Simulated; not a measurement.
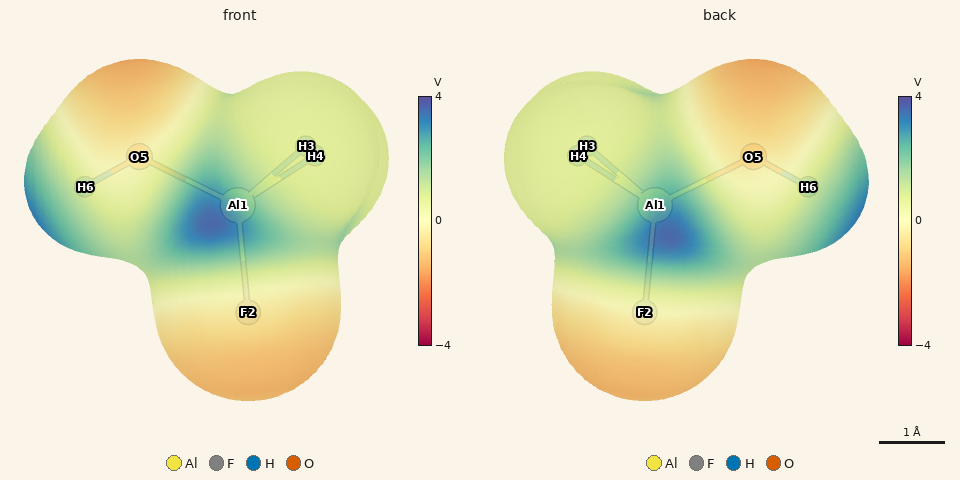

Figure 1: AlFH3O (doublet). The molecular electrostatic potential painted on the density surface at 0.004 e/bohr³, seen from the front and from behind; red is negative and blue positive.

Computed with UKS PBE/def2-SVP.

The calculation's input:

```
crystal:
  periodic: [false, false, false]
  atoms:
    - { symbol: Al, position_ang: [-0.027625, -0.162351, 0.906292] }
    - { symbol: F, position_ang: [-0.047063, -1.761191, 1.410982] }
    - { symbol: H, position_ang: [1.119332, 0.496403, -0.099183] }
    - { symbol: H, position_ang: [-1.140144, 0.474402, -0.183973] }
    - { symbol: O, position_ang: [-0.174051, 0.460792, 2.512914] }
    - { symbol: H, position_ang: [-0.244849, -0.309154, 3.110068] }
magnetization:
  spin_polarized: true
  initial_magnetization: 1
basis:
  gaussian: { orbitals: def2-SVP }
hamiltonian:
  xc: pbe
relax:
  f_tol: 0.03
  max_steps: 50
output:
  orbitals: {}
```

Run with:

```sh
dft run input.yaml --threads 1 --pin off --max-ram 2048MiB --backend cpu --events-out ev --progress --plain --runs-dir out
```

The fields are those of the run's last geometry, not of the input's.

### Describe the electrostatic potential map.

The most negative region (about −1.5 V) lies over O5, the most positive (about +3.5 V) over Al1. O5 is a likely acceptor of a hydrogen bond.

Cost: the PBE/def2-SVP relaxation behind this (6 atoms in its input) took 26 s of wall time on one thread of Arm Neoverse V1, with a peak memory of 0.15 GiB. The host was shared, and the program was a development build.
